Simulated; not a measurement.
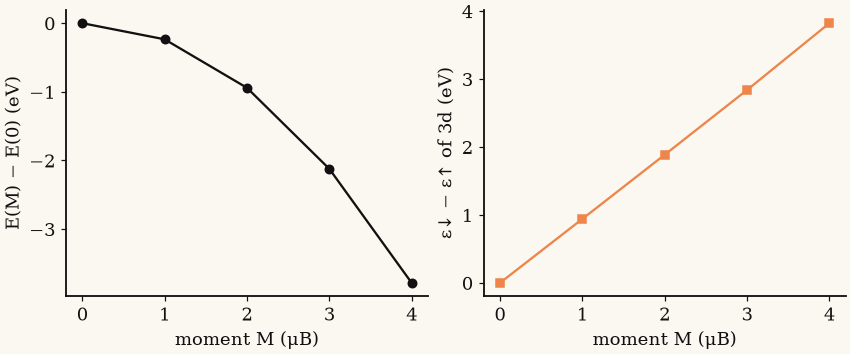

For Cr²⁺ in [Ar] 3d4, the spin moment of the 3d shell is fixed at a series of values. All numbers are computed, not measured: scalar-relativistic Kohn-Sham, PBEsol, spin-polarised, spherical densities, point nucleus (the in-house radial solver). The plot shows the energy and the exchange splitting.

### Describe both curves.

The energy falls with the moment, to −3.78 eV at M = 4 μB, the largest moment run, in line with Hund's first rule (at fractional spins the functional's fractional-spin error adds to the fall). A fit E = −I M²/4 gives an exchange integral I of about 0.95 eV, and the exchange splitting grows nearly in proportion to M, to 3.82 eV (0.96 eV per μB).

Time and hardware: 5 timed runs behind this took 0.13 s of wall time each, on one thread (processor not recorded).
